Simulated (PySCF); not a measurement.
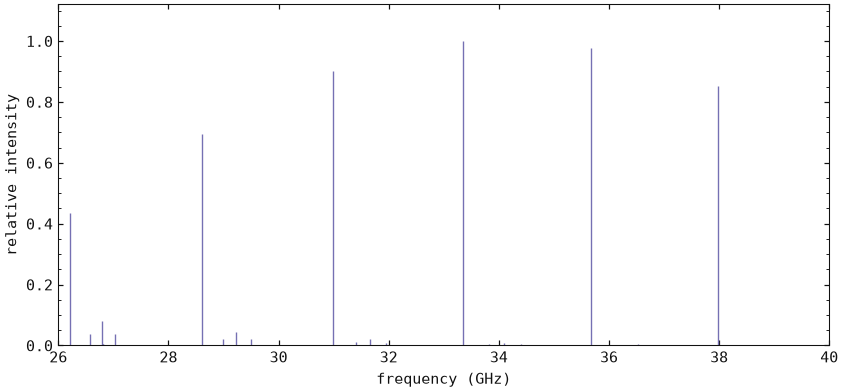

C₂H₆BNSi, SMILES NBC#C[SiH3]. Simulated rotational absorption lines between 26 and 40 GHz at 1.5 K: rigid rotor with the equilibrium constants and dipole of one optimised conformer (PBE0-D3(BJ)/def2-SVP, PySCF), commonest isotopes; no centrifugal distortion, hyperfine structure, internal rotation or nuclear-spin weights; lines within 1 MHz of each other are summed.

Q: What are the rotational constants, and what kind of rotor is it?

A: Rotational constants A, B, C = 25.02, 1.239, 1.198 GHz; Ray's κ = −1.00, a near-prolate asymmetric top.

Q: Which dipole components drive the lines?

A:
|μa|, |μb|, |μc| = 1.75, 1.60, 0.00 D; b-type lines carry 94 % of the intensity in this range.

Known limits of this run: coarse grid, loose stop and no frequency check, small forces are noise and the end may be a saddle.

Time and hardware: the PBE0-D3(BJ)/def2-SVP geometry optimisation behind this (11 atoms in its input) needed 22 s of wall time on one thread of Arm Neoverse V2, with a peak memory of 0.41 GiB. The host was shared with other jobs, which can slow a run.
